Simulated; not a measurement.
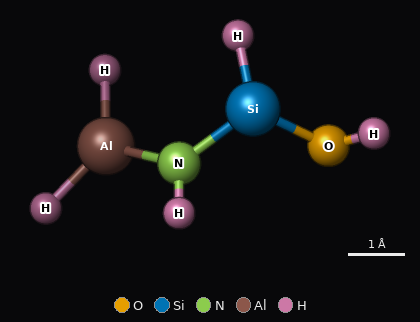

Fig. 1: The input geometry (ball-and-stick view, seen at a tilt). Sticks mark near contacts.

# Geometry relaxation, with input and output: AlSiNH5O

The run: geometry relaxation of AlSiNH5O, multiplicity 2. Method and program: B3LYP/def2-SVP, UKS.

Figures and captions count atoms from 1; the log counts them from 0 in places.

Input file:
```yaml
crystal:
  periodic: [false, false, false]
  atoms:
    - {symbol: O, position_ang: [-1.817400, -0.693800, -1.056500]}
    - {symbol: Si, position_ang: [-0.576600, 0.373900, -0.851600]}
    - {symbol: "N", position_ang: [0.693300, -0.382300, 0.009600]}
    - {symbol: Al, position_ang: [1.233300, -0.094800, 1.686300]}
    - {symbol: H, position_ang: [-2.399800, -0.547900, -1.803100]}
    - {symbol: H, position_ang: [-1.000200, 1.543800, -0.039500]}
    - {symbol: H, position_ang: [1.159400, -1.127800, -0.493000]}
    - {symbol: H, position_ang: [0.508400, 1.030600, 2.525200]}
    - {symbol: H, position_ang: [2.425400, -0.984200, 2.228700]}
basis:
  gaussian:
    orbitals: def2-SVP
magnetization:
  spin_polarized: true
  initial_magnetization: 1
hamiltonian:
  xc: {name: B3LYP}
relax: {}
```

Run on 1 thread of Arm Neoverse V1, 24 GiB of memory available, shared host.

Launch command:
```bash
dft run molecule.yaml --threads 1 --pin off --max-ram 3480MiB --events-out events.jsonl --progress --plain --runs-dir runs
```

The program's output:
```
The last accepted step is kept in runs//last_step.txt (removed where the run ends without a failure and the disk answers)
Functional definition: B3LYP
  name "B3LYP"
  parameter a0 = 0.2
  parameter ax = 0.72
  parameter ac = 0.81
  exchange = (1 - a0 - ax)*slater_x + ax*b88_x + a0*exact_x
  correlation = (1 - ac)*vwn_rpa_c + ac*lyp_c
914 factors; integrals over basis functions are off by at most 4.2e-4 eV
mean field evaluation 1: about -18076.5589 eV, gradient 5.4e1 eV
mean field evaluation 2: about -18041.7607 eV, gradient 9.7e1 eV
mean field evaluation 4: about -18087.6462 eV, gradient 4.5e0 eV
mean field evaluation 8: about -18087.7440 eV, gradient 2.0e-1 eV
mean field evaluation 16: about -18087.7442 eV, gradient 8.3e-5 eV
mean field -18087.74419999 eV, -664.7123390362 hartree, gradient 8.3e-5 eV, S^2 0.751306; 0 other end points of the search recorded, 0 dependent functions left out
the calculation of the forces begins
reference -18087.74447081 eV, -664.7123489887 hartree; 24, 23 occupied and 65, 66 virtual orbitals, 914 factors
relax step   1: F+E_penalty+E_count = -18087.74419999 eV  Δ(F+E_penalty+E_count) = +0.000e0 eV  max|allowed force component| = 7.540e-1 eV/Å  Δτ_max = 0.0000 Å  (27 SCF iters, accepted)
these checks for a lower state are left out or cut short: starts, cluster_reference, orbital_swaps, neighbouring_geometries, increment
914 factors; integrals over basis functions are off by at most 4.2e-4 eV
mean field -18087.77565947 eV, -664.7134951510 hartree, gradient 2.8e-5 eV, S^2 0.751366; 0 other end points of the search recorded, 0 dependent functions left out
[... from here on the field's lines of each further geometry are left out, up to the last ...]
relax step   2: F+E_penalty+E_count = -18087.77565947 eV  Δ(F+E_penalty+E_count) = -3.146e-2 eV  max|allowed force component| = 4.815e-1 eV/Å  Δτ_max = 0.0456 Å  (28 SCF iters, accepted)
relax step   3: F+E_penalty+E_count = -18087.78968283 eV  Δ(F+E_penalty+E_count) = -1.402e-2 eV  max|allowed force component| = 1.081e-1 eV/Å  Δτ_max = 0.0805 Å  (30 SCF iters, accepted)
relax step   4: F+E_penalty+E_count = -18087.78940533 eV  Δ(F+E_penalty+E_count) = +2.775e-4 eV  max|allowed force component| = 2.818e-1 eV/Å  Δτ_max = 0.0797 Å  (27 SCF iters, rejected (line search))
relax step   5: F+E_penalty+E_count = -18087.79283902 eV  Δ(F+E_penalty+E_count) = -3.156e-3 eV  max|allowed force component| = 4.497e-2 eV/Å  Δτ_max = 0.0389 Å  (27 SCF iters, accepted)
relax step   6: F+E_penalty+E_count = -18087.78788109 eV  Δ(F+E_penalty+E_count) = +4.958e-3 eV  max|allowed force component| = 2.291e-1 eV/Å  Δτ_max = 0.0962 Å  (29 SCF iters, rejected (line search))
relax step   7: F+E_penalty+E_count = -18087.79449569 eV  Δ(F+E_penalty+E_count) = -1.657e-3 eV  max|allowed force component| = 3.478e-2 eV/Å  Δτ_max = 0.0477 Å  (26 SCF iters, accepted)
relax step   8: F+E_penalty+E_count = -18087.79506932 eV  Δ(F+E_penalty+E_count) = -5.736e-4 eV  max|allowed force component| = 8.163e-2 eV/Å  Δτ_max = 0.0500 Å  (27 SCF iters, accepted)
relax step   9: F+E_penalty+E_count = -18087.79577252 eV  Δ(F+E_penalty+E_count) = -7.032e-4 eV  max|allowed force component| = 2.639e-2 eV/Å  Δτ_max = 0.0223 Å  (27 SCF iters, accepted)
relax step  10: F+E_penalty+E_count = -18087.79603401 eV  Δ(F+E_penalty+E_count) = -2.615e-4 eV  max|allowed force component| = 2.928e-2 eV/Å  Δτ_max = 0.0244 Å  (28 SCF iters, accepted)
relax step  11: F+E_penalty+E_count = -18087.79612762 eV  Δ(F+E_penalty+E_count) = -9.361e-5 eV  max|allowed force component| = 2.392e-2 eV/Å  Δτ_max = 0.0152 Å  (26 SCF iters, accepted)
relax step  12: F+E_penalty+E_count = -18087.79617842 eV  Δ(F+E_penalty+E_count) = -5.079e-5 eV  max|allowed force component| = 1.602e-2 eV/Å  Δτ_max = 0.0122 Å  (24 SCF iters, accepted)
the calculation of the forces begins
reference -18087.79646070 eV, -664.7142595820 hartree; 24, 23 occupied and 65, 66 virtual orbitals, 914 factors
relax step  13: F+E_penalty+E_count = -18087.79618708 eV  Δ(F+E_penalty+E_count) = -8.665e-6 eV  max|allowed force component| = 7.557e-3 eV/Å  Δτ_max = 0.0029 Å  (24 SCF iters, accepted)
914 factors; integrals over basis functions are off by at most 3.6e-4 eV
mean field evaluation 96: about -18087.7962 eV, gradient 1.7e-2 eV
```

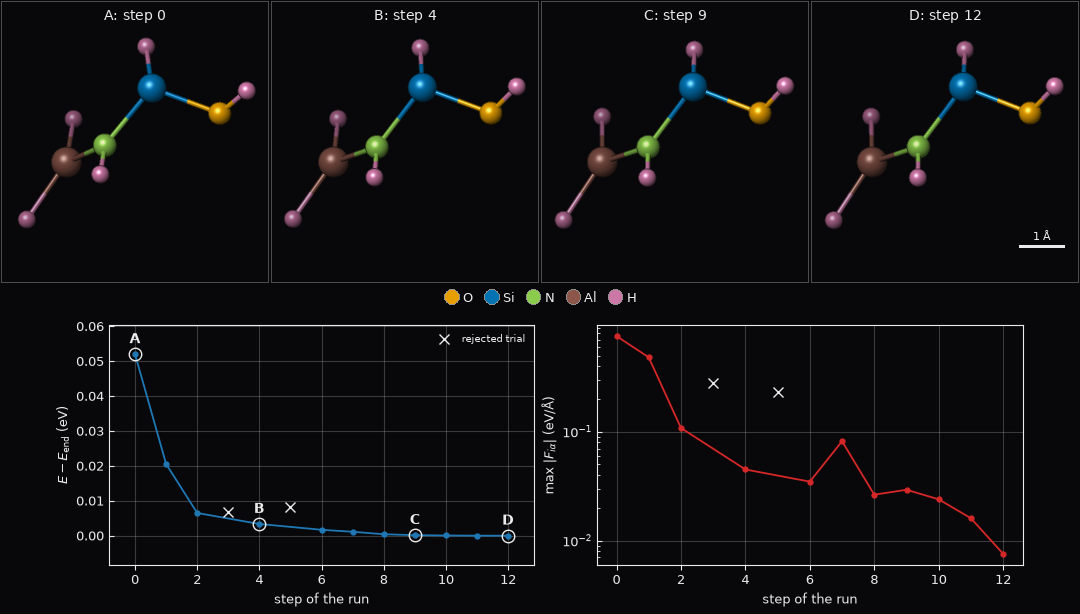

Fig. 2: Frames of the relaxation (ball-and-stick view, seen at a tilt) above the curves, on which the letters mark them (the first geometry is step 0 here and step 1 in the log).

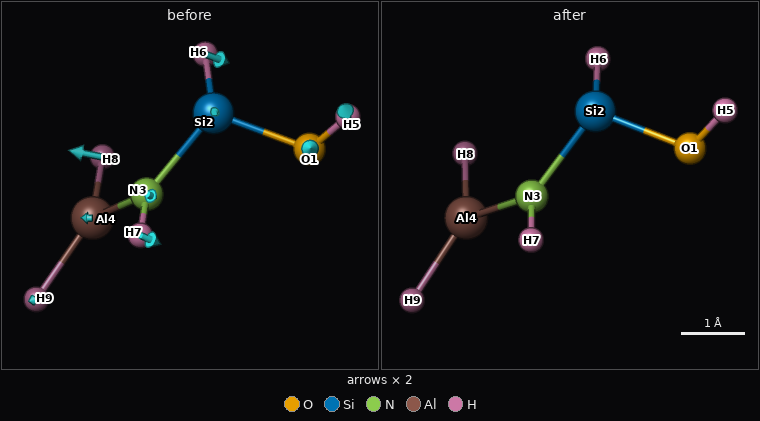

Fig. 3: Before (left) and after (right) the relaxation, at one scale (ball-and-stick view, seen at a tilt). The teal arrows give the displacements, magnified 2 times. H8 moves most after the best rigid fit: 0.29 Å. By element the largest moves are H 0.29 Å, O 0.23 Å, N 0.14 Å, Al 0.10 Å, Si 0.07 Å. Among the contacts that change: O1–Si2 1.650 → 1.682 Å, Si2–N3 1.711 → 1.740 Å, Si2–H6 1.486 → 1.506 Å, N3–Al4 1.785 → 1.801 Å. Among the angles that change: Si2–N3–Al4 128.8° → 131.2°. Over 12 geometry steps the energy falls by 0.052 eV. Largest force component: 0.75 eV/Å at the start, 0.0076 eV/Å at the end. The line search rejected the trial steps at points 3, 5 (counted from 0) and went back. (Atoms are counted from 1 in the order of the input.)

```
mean field -18087.79618708 eV, -664.7142495267 hartree, gradient 1.8e-5 eV, S^2 0.751518; 1 other end points of the search recorded, 0 dependent functions left out
the calculation of the forces begins
reference -18087.79646070 eV, -664.7142595820 hartree; 24, 23 occupied and 65, 66 virtual orbitals, 914 factors
Total energy: -18087.79646070 eV, -664.7142595820 hartree
Atom 0 at    -1.770227    -0.741037    -1.274528 Å, force    -0.002487     0.007064    -0.005947 eV/Å
Atom 1 at    -0.630164     0.404725    -0.808463 Å, force    -0.000196    -0.006406    -0.004008 eV/Å
Atom 2 at     0.600981    -0.415412     0.107223 Å, force    -0.004471     0.000583     0.004222 eV/Å
Atom 3 at     1.319926    -0.055045     1.718659 Å, force     0.003665     0.001135    -0.004954 eV/Å
Atom 4 at    -2.337510    -0.484988    -2.012765 Å, force     0.005202    -0.003340     0.007557 eV/Å
Atom 5 at    -1.209160     1.447642     0.110531 Å, force    -0.000158     0.000477     0.001277 eV/Å
Atom 6 at     0.991197    -1.222685    -0.382880 Å, force     0.000507     0.001994    -0.000901 eV/Å
Atom 7 at     0.755736     1.168808     2.542732 Å, force    -0.001245    -0.000333     0.001343 eV/Å
Atom 8 at     2.505021    -0.984508     2.205590 Å, force    -0.000817    -0.001173     0.001411 eV/Å
Dipole moment:    -0.023091    -0.018789    -0.288482 e Å
```

Trajectory as extended XYZ (Å, eV, eV/Å), 13 frames, from step=1 to step=13:
```
9
Properties=species:S:1:pos:R:3:forces:R:3 step=1 energy=-18087.74420
O    -1.8174   -0.6938   -1.0565   -0.4824  -0.6945   0.0848
Si   -0.5766    0.3739   -0.8516    0.1866   0.7540  -0.5255
N     0.6933   -0.3823    0.0096    0.2788  -0.1192   0.2785
Al    1.2333   -0.0948    1.6863    0.1567   0.0584   0.3703
H    -2.3998   -0.5479   -1.8031   -0.2337   0.0553  -0.2480
H    -1.0002    1.5438   -0.0395   -0.0751   0.2280   0.1863
H     1.1594   -1.1278   -0.4930    0.1401  -0.2813  -0.1659
H     0.5084    1.0306    2.5252    0.0146  -0.0052   0.0105
H     2.4254   -0.9842    2.2287    0.0143   0.0045   0.0089
9
Properties=species:S:1:pos:R:3:forces:R:3 step=2 energy=-18087.77566
O    -1.8264   -0.7035   -1.1002   -0.3106  -0.3970  -0.0246
Si   -0.5843    0.3754   -0.8564    0.1174   0.4815  -0.2561
N     0.6825   -0.3942    0.0253    0.1698  -0.1157   0.1421
Al    1.2565   -0.0843    1.6969    0.0538  -0.0032   0.1842
H    -2.4166   -0.5333   -1.8422   -0.0434   0.0405  -0.0484
H    -1.0210    1.5420   -0.0235   -0.0340   0.0537   0.0673
H     1.1433   -1.1525   -0.4752    0.0178  -0.0854  -0.0449
H     0.5368    1.0366    2.5456    0.0167   0.0138  -0.0038
H     2.4549   -0.9687    2.2357    0.0124   0.0117  -0.0157
9
Properties=species:S:1:pos:R:3:forces:R:3 step=3 energy=-18087.78968
O    -1.8218   -0.7202   -1.1788   -0.0069   0.0170  -0.0622
Si   -0.5912    0.3836   -0.8587   -0.0221   0.0010   0.0640
N     0.6590   -0.4131    0.0569   -0.0327  -0.0506  -0.0029
Al    1.2748   -0.0814    1.7207    0.0247   0.0223  -0.0786
H    -2.4253   -0.4995   -1.9024    0.1081   0.0109   0.0963
H    -1.0668    1.5179    0.0151   -0.0004  -0.0484  -0.0475
H     1.0974   -1.1965   -0.4340   -0.0440   0.0656   0.0308
H     0.5920    1.0672    2.5638    0.0020  -0.0099   0.0010
H     2.5077   -0.9405    2.2236   -0.0287  -0.0079  -0.0009
9
Properties=species:S:1:pos:R:3:forces:R:3 step=4 energy=-18087.78940 accepted=F
O    -1.8130   -0.7393   -1.2268    0.0250  -0.0769   0.1016
Si   -0.6169    0.3683   -0.8305    0.1553   0.2818   0.1741
N     0.6243   -0.4322    0.0930   -0.0778  -0.0080  -0.1117
Al    1.3008   -0.0727    1.7205   -0.0233   0.0584   0.0238
H    -2.3796   -0.4582   -1.9531   -0.1212  -0.0080  -0.1113
H    -1.1218    1.4919    0.0557    0.0118  -0.1732  -0.1109
H     1.0580   -1.2060   -0.4120    0.0064  -0.0552   0.0045
H     0.6485    1.1074    2.5427    0.0151  -0.0021   0.0287
H     2.5256   -0.9417    2.2166    0.0086  -0.0167   0.0012
9
Properties=species:S:1:pos:R:3:forces:R:3 step=5 energy=-18087.79284
O    -1.8084   -0.7291   -1.1982    0.0172   0.0052  -0.0289
Si   -0.5964    0.3845   -0.8495   -0.0158  -0.0080   0.0450
N     0.6437   -0.4195    0.0700   -0.0032   0.0249  -0.0059
Al    1.2933   -0.0659    1.7138   -0.0344  -0.0446  -0.0016
H    -2.4047   -0.4829   -1.9170    0.0134  -0.0047   0.0151
H    -1.1001    1.5015    0.0268    0.0090  -0.0106  -0.0129
H     1.0736   -1.2046   -0.4229   -0.0120   0.0100   0.0105
H     0.6178    1.0816    2.5634    0.0197   0.0185  -0.0115
H     2.5070   -0.9481    2.2196    0.0060   0.0093  -0.0097
9
Properties=species:S:1:pos:R:3:forces:R:3 step=6 energy=-18087.78788 accepted=F
O    -1.7534   -0.7550   -1.2727   -0.0152  -0.0143   0.1583
Si   -0.6153    0.3977   -0.8216    0.1335   0.0729  -0.2291
N     0.6405   -0.4004    0.0784   -0.1080  -0.1061   0.0198
Al    1.3064   -0.0675    1.7136   -0.0245   0.0793   0.0421
H    -2.4042   -0.4765   -1.9284    0.0158   0.0283  -0.0368
H    -1.1571    1.4820    0.0700   -0.0666  -0.0653   0.0563
H     1.0305   -1.2157   -0.3977    0.0053   0.0288  -0.0585
H     0.6874    1.1249    2.5383   -0.0097   0.0420   0.0342
H     2.4909   -0.9721    2.2261    0.0694  -0.0656   0.0137
9
Properties=species:S:1:pos:R:3:forces:R:3 step=7 energy=-18087.79450
O    -1.7881   -0.7399   -1.2262    0.0143   0.0049   0.0056
Si   -0.6028    0.3890   -0.8401    0.0052   0.0094   0.0348
N     0.6329   -0.4184    0.0797   -0.0118   0.0067  -0.0069
Al    1.2930   -0.0702    1.7182    0.0105   0.0291   0.0007
H    -2.3926   -0.4733   -1.9297   -0.0264  -0.0084  -0.0293
H    -1.1305    1.4845    0.0488   -0.0030  -0.0076  -0.0087
H     1.0530   -1.2080   -0.4131    0.0053  -0.0150  -0.0049
H     0.6549    1.1097    2.5528    0.0032  -0.0031   0.0023
H     2.5060   -0.9558    2.2157    0.0027  -0.0160   0.0064
9
Properties=species:S:1:pos:R:3:forces:R:3 step=8 energy=-18087.79507
O    -1.7783   -0.7404   -1.2532    0.0004  -0.0066   0.0275
Si   -0.6136    0.3942   -0.8219   -0.0025   0.0196  -0.0816
N     0.6257   -0.4183    0.0888   -0.0123  -0.0192   0.0199
Al    1.3070   -0.0618    1.7179    0.0058  -0.0125   0.0009
H    -2.3812   -0.4763   -1.9599    0.0256   0.0069   0.0076
H    -1.1673    1.4703    0.0750    0.0077  -0.0307   0.0191
H     1.0364   -1.2150   -0.4034   -0.0256   0.0360   0.0114
H     0.6952    1.1380    2.5442    0.0092  -0.0044  -0.0012
H     2.5019   -0.9732    2.2185   -0.0082   0.0109  -0.0035
9
Properties=species:S:1:pos:R:3:forces:R:3 step=9 energy=-18087.79577
O    -1.7731   -0.7427   -1.2638    0.0149   0.0062   0.0264
Si   -0.6172    0.3966   -0.8200   -0.0165   0.0171  -0.0237
N     0.6172   -0.4183    0.0946    0.0019  -0.0195   0.0037
Al    1.3110   -0.0590    1.7172   -0.0005   0.0003   0.0096
H    -2.3700   -0.4733   -1.9730    0.0018   0.0006  -0.0113
H    -1.1788    1.4581    0.0898    0.0006  -0.0158  -0.0029
H     1.0210   -1.2184   -0.3966   -0.0069   0.0120   0.0043
H     0.7131    1.1490    2.5420    0.0078  -0.0045  -0.0021
H     2.5026   -0.9744    2.2160   -0.0031   0.0037  -0.0039
9
Properties=species:S:1:pos:R:3:forces:R:3 step=10 energy=-18087.79603
O    -1.7703   -0.7429   -1.2714    0.0103   0.0198   0.0026
Si   -0.6224    0.3997   -0.8150   -0.0293   0.0027   0.0011
N     0.6082   -0.4191    0.1013    0.0119  -0.0041   0.0068
Al    1.3152   -0.0566    1.7177    0.0021  -0.0008   0.0036
H    -2.3552   -0.4744   -1.9912    0.0023  -0.0083  -0.0015
H    -1.1949    1.4494    0.1019    0.0047  -0.0071  -0.0092
H     1.0066   -1.2214   -0.3904   -0.0010   0.0010   0.0038
H     0.7345    1.1608    2.5411    0.0041  -0.0065  -0.0039
H     2.5041   -0.9781    2.2121   -0.0051   0.0032  -0.0033
9
Properties=species:S:1:pos:R:3:forces:R:3 step=11 energy=-18087.79613
O    -1.7693   -0.7422   -1.2746    0.0007   0.0207  -0.0117
Si   -0.6261    0.4023   -0.8114   -0.0239  -0.0057   0.0030
N     0.6039   -0.4181    0.1046    0.0094   0.0004   0.0093
Al    1.3179   -0.0552    1.7180    0.0031  -0.0040  -0.0035
H    -2.3461   -0.4780   -2.0028    0.0096  -0.0102   0.0107
H    -1.2037    1.4462    0.1084    0.0045  -0.0018  -0.0066
H     0.9980   -1.2230   -0.3864    0.0000   0.0016   0.0027
H     0.7467    1.1666    2.5410    0.0012  -0.0036  -0.0020
H     2.5045   -0.9811    2.2093   -0.0046   0.0026  -0.0019
9
Properties=species:S:1:pos:R:3:forces:R:3 step=12 energy=-18087.79618
O    -1.7698   -0.7416   -1.2753   -0.0061   0.0160  -0.0146
Si   -0.6297    0.4041   -0.8086   -0.0073  -0.0088  -0.0011
N     0.6007   -0.4168    0.1072    0.0040   0.0059   0.0064
Al    1.3201   -0.0546    1.7181   -0.0002  -0.0032  -0.0038
H    -2.3387   -0.4827   -2.0115    0.0099  -0.0084   0.0144
H    -1.2088    1.4464    0.1113    0.0005  -0.0003  -0.0013
H     0.9924   -1.2227   -0.3839    0.0000  -0.0013   0.0001
H     0.7549    1.1692    2.5416   -0.0006   0.0003   0.0004
H     2.5046   -0.9839    2.2070   -0.0001   0.0000  -0.0005
9
Properties=species:S:1:pos:R:3:forces:R:3 step=13 energy=-18087.79619
O    -1.7702   -0.7410   -1.2745   -0.0025   0.0071  -0.0059
Si   -0.6302    0.4047   -0.8085   -0.0002  -0.0064  -0.0040
N     0.6010   -0.4154    0.1072   -0.0045   0.0006   0.0042
Al    1.3199   -0.0550    1.7187    0.0037   0.0011  -0.0050
H    -2.3375   -0.4850   -2.0128    0.0052  -0.0033   0.0076
H    -1.2092    1.4476    0.1105   -0.0002   0.0005   0.0013
H     0.9912   -1.2227   -0.3829    0.0005   0.0020  -0.0009
H     0.7557    1.1688    2.5427   -0.0012  -0.0003   0.0013
H     2.5050   -0.9845    2.2056   -0.0008  -0.0012   0.0014
```

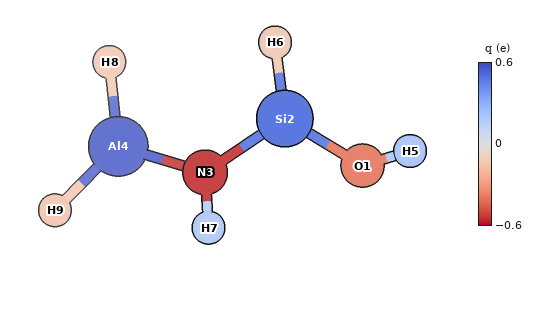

Fig. 4: Mulliken charges, as the colour of each atom (ball-and-stick view, seen at a tilt; atoms are numbered from 1 in the order of the input). By element: O −0.39, Si +0.48, N −0.54, Al +0.57 and H −0.17 to +0.19 e.

Key numbers:

- outcome: converged
- total energy: −664.714260 hartree
- basis functions: 89
- largest force: 0.010 eV/Å
- ⟨S²⟩: 0.752
- SCF solution under orbital rotations: stable
- dipole moment: 1.39 D
- wall time: 76 s
- peak memory: 0.24 GiB
